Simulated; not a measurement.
A series of calculations on GaH2Br and related structures

**1. Relaxation**

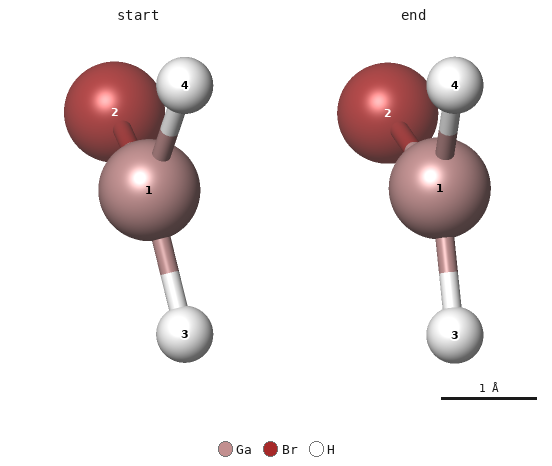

The structure of GaH2Br before (left) and after (right) a relaxation, at one scale.

A ball-and-stick model, seen from a free direction.

All numbers below come from RKS PBE0-D4/def2-TZVP.

Input file:
```yaml
crystal:
  periodic: [false, false, false]
  atoms:
    - {symbol: Ga, position_ang: [-0.912831, -0.652781, -0.327371]}
    - {symbol: Br, position_ang: [0.915467, -2.117569, -0.326755]}
    - {symbol: H, position_ang: [-1.318296, -0.144274, -1.748167]}
    - {symbol: H, position_ang: [-1.828924, -0.780715, 0.932039]}
basis:
  gaussian: {orbitals: def2-TZVP}
hamiltonian: {xc: pbe0, dispersion: d4}
relax: {f_tol: 0.005, max_steps: 200}
```

Run as
```bash
dft run in.yaml --threads 8 --pin off --events-out ev --progress --plain --max-ram 19148MiB
```

### Describe what moved and what it gained.

Ga1 moves most after the best rigid fit: 0.16 Å. Largest moves by element: Ga 0.16 Å, H 0.06 Å, Br 0.04 Å. Near-neighbour distances that change, for instance: Ga1–Br2 2.343 → 2.294 Å, Ga1–H3 1.563 → 1.557 Å. Over 4 geometry steps the energy falls by 11.0 kJ/mol. Largest force component: 1 eV/Å at the start, 0.00058 eV/Å at the end.

**2. Relaxation**

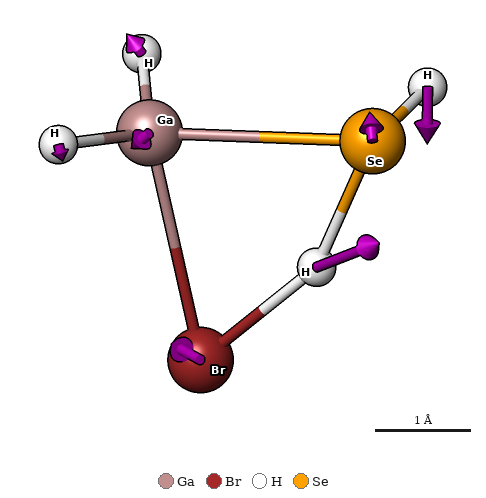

A relaxation of GaH₄SeBr (started from a transition state, displaced along its imaginary mode). The starting structure is drawn; purple arrows show the displacements, at their true length. The two geometries are superimposed by the best rigid fit.

The picture is a ball-and-stick view, seen face on.

All numbers below come from RKS PBE0-D4/def2-TZVP.

Input file:
```yaml
crystal:
  periodic: [false, false, false]
  atoms:
    - {symbol: Ga, position_ang: [-0.912232, -0.356047, -0.245997]}
    - {symbol: Br, position_ang: [1.091003, -1.834091, 0.286858]}
    - {symbol: H, position_ang: [-0.965044, -0.224029, -1.800367]}
    - {symbol: H, position_ang: [-1.994929, -0.727257, 0.807886]}
    - {symbol: H, position_ang: [1.134126, -0.104392, 0.684113]}
    - {symbol: Se, position_ang: [0.546112, 1.414787, 0.784823]}
    - {symbol: H, position_ang: [1.101064, 1.831128, -0.517315]}
basis:
  gaussian: {orbitals: def2-TZVP}
hamiltonian: {xc: pbe0, dispersion: d4}
relax: {f_tol: 0.005, max_steps: 200}
```

Run as
```bash
dft run in.yaml --threads 8 --pin off --events-out ev --progress --plain --max-ram 19148MiB
```

> Which element moves most?

Hydrogen: up to 1.28 Å, against 0.68 Å for bromine.

> Describe the change and its energy.

The atom that moves furthest after the best rigid fit is H5 (1.28 Å). By element the largest moves are H 1.28 Å, Br 0.68 Å, Se 0.36 Å, Ga 0.33 Å. Near-neighbour distances that change, for instance: Br2–H5 1.775 → 3.478 Å, Br2–Se6 3.332 → 3.790 Å, Ga1–Br2 2.546 → 2.343 Å, Ga1–Se6 2.515 → 2.715 Å. Bonds break, among them: Br2–H5 (1.78 → 3.48 Å). Among the angles between lasting bonds that change: Ga1–Se6–H5 61.9° → 92.4°, Br2–Ga1–Se6 82.3° → 96.8°, H3–Ga1–Se6 111.6° → 97.3°. Among other motions, groups turn about Ga1–Se6 by about 45°. The energy falls by 11.1 kcal/mol in 17 accepted moves (19 points after the start). The largest force component goes from 0.65 to 0.0011 eV/Å. The line search rejected the trial steps at points 6, 11 of the run, counted from 0. The forces were under the threshold at step 16 (counted from 0), but the run went on from there. Cost: 37 s on 8 threads of Intel Xeon Platinum 8488C, on a shared host.

**3. Reaction**

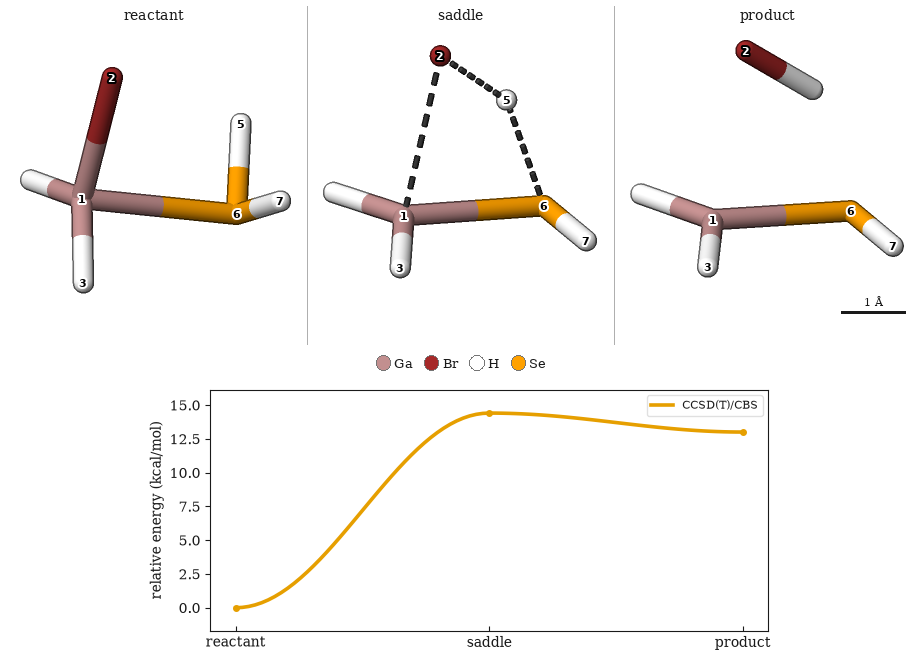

A reaction step of GaH$_{4}$SeBr, with its energy diagram. Style: stick. Shown at a tilt. Dashed sticks mark bonds that form or break.

Stationary points at PBE0-D4/def2-TZVP, single-point energies with CCSD(T)/CBS (def2-TZVPP where no basis is named). The energies are electronic, without zero-point or thermal terms, and both ends are the minima reached downhill from the saddle, with any fragments still in contact. CCSD(T)/CBS stands for a frozen-core estimate: MP2 correlation extrapolated from def2-TZVPP and def2-QZVPP, CCSD(T) minus MP2 from the smaller set.

Q: Describe the step and its energetics.

A: Counted by bonded pieces, the reactant holds GaH₄SeBr and the product holds GaH₃Se + HBr. From the reactant over the saddle to the product, a bond forms: Br–H (3.48 → 1.54 → 1.47 Å). Bonds break: Br–Ga (2.34 → 2.77 → 2.91 Å), H–Se (1.47 → 2.08 → 2.34 Å). Bonds that stay but change much: Ga–Se (2.71 → 2.43 → 2.39 Å). The saddle has one imaginary mode, 76i cm⁻¹. With CCSD(T)/CBS the barrier is 14.4 kcal/mol from the reactant and 1.4 kcal/mol from the product, and the product lies 13.0 kcal/mol above the reactant.
